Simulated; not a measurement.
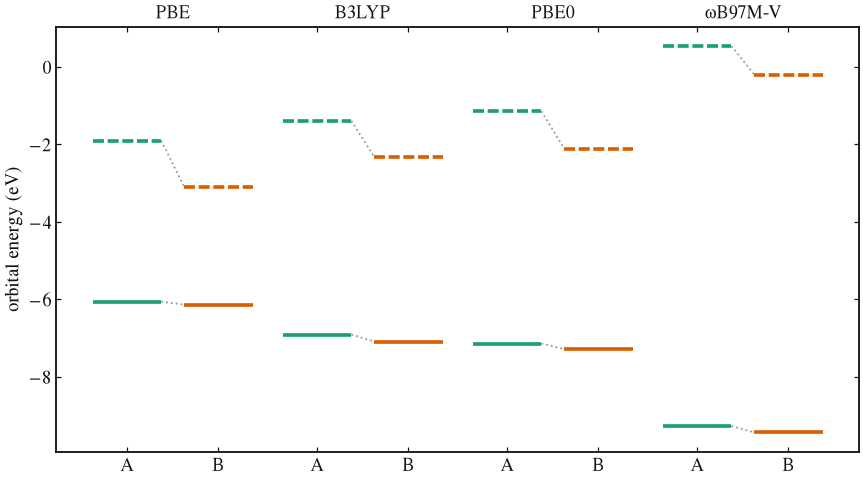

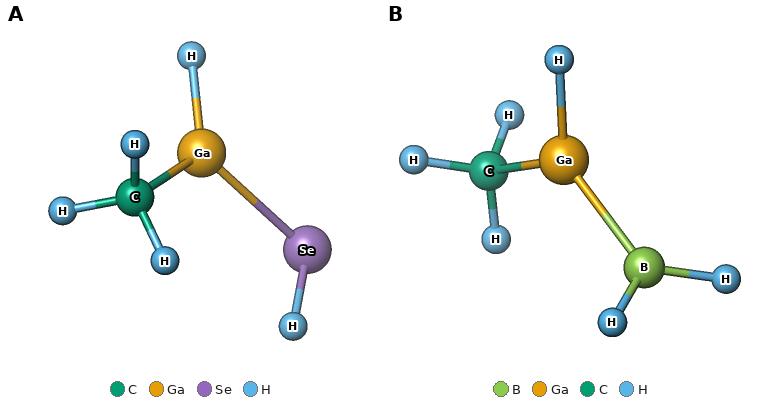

One change: A, CH₅GaSe (SMILES [CH3][GaH][SeH]), becomes B, CH₆BGa (SMILES [BH2][GaH][CH3]). SeH on Ga is replaced by BH₂. HOMO (solid) and LUMO (dashed) computed in def2-TZVPP at PBE0-D4/def2-TZVP geometries, both minima by their frequencies, gas phase. Empty levels above zero depend strongly on the basis.

What does the change do to HOMO and LUMO?

Answer. PBE: the HOMO falls by 0.08 eV, the LUMO falls by 1.18 eV, and the separation goes from 4.16 to 3.05 eV. B3LYP: the HOMO falls by 0.18 eV, the LUMO falls by 0.92 eV, and the separation goes from 5.52 to 4.77 eV. PBE0: the HOMO falls by 0.14 eV, the LUMO falls by 0.96 eV, and the separation goes from 6.00 to 5.18 eV. ωB97M-V: the HOMO falls by 0.17 eV, the LUMO falls by 0.73 eV, and the separation goes from 9.81 to 9.24 eV.

Do the functionals agree on the effect?

Answer. They agree on the direction for both levels; the HOMO shift lies between −0.18 and −0.08 eV and the LUMO shift between −1.18 and −0.73 eV, while the separations themselves differ by up to 6.2 eV between functionals.
